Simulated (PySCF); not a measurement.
System: C₅H₁₀O (2-ethoxypropene), SMILES C=C(C)OCC.

Vertical TDDFT excitations, PBE0/def2-SVPD with PySCF 2.14.0, at a GFN2-xTB geometry (no frequency check), gas phase.

**What does its absorption spectrum look like?**

The lowest singlet lies at 6.24 eV (199 nm, f = 0.025); the brightest of the first 6 is S3 at 7.04 eV (176 nm), f = 0.292, mainly HOMO → LUMO+1 (91 %) (S4 lies within 0.06 eV, too close to order). No singlet lies below 3.1 eV (beyond 400 nm), so at this level no vertical transition falls in the visible.


```tsv
state	E (eV)	λ (nm)	f	main character
S1	6.24	199	0.025	HOMO → LUMO (93 %)
S2	6.80	182	0.000	HOMO → LUMO+2 (87 %)
S3	7.04	176	0.292	HOMO → LUMO+1 (91 %)
S4	7.07	175	0.014	HOMO → LUMO+3 (89 %)
S5	7.67	162	0.010	HOMO → LUMO+5 (79 %)
S6	7.82	159	0.014	HOMO → LUMO+6 (78 %)
```

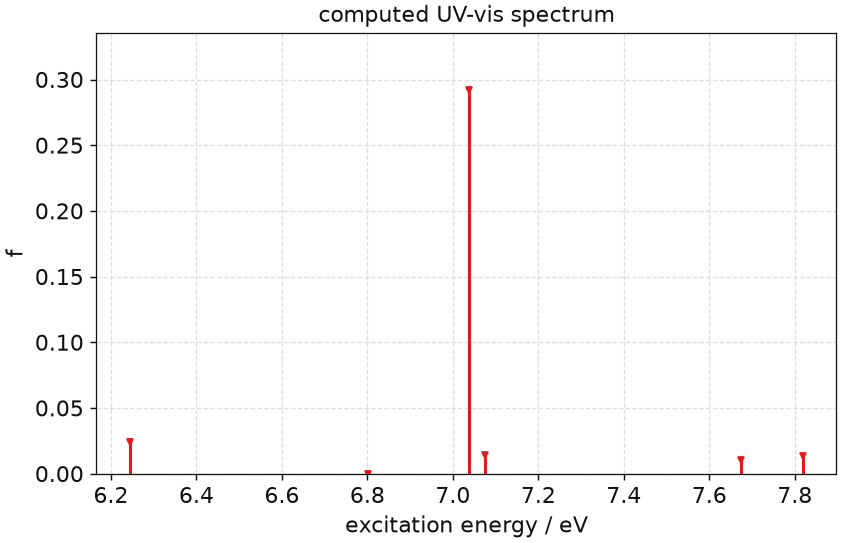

The lowest 6 singlet states are shown.

Caveats: states above the negative HOMO energy depend on the basis; the tight-binding geometry is rougher than a DFT one and adds to the error; one conformer of a flexible molecule; core orbitals are frozen in the response.

The TDDFT PBE0/def2-SVPD run behind this (16 atoms in its input) needed 23 s (wall time) on one thread of Intel Xeon Platinum 8488C, with a peak memory of 0.82 GiB. The host was shared with other jobs.
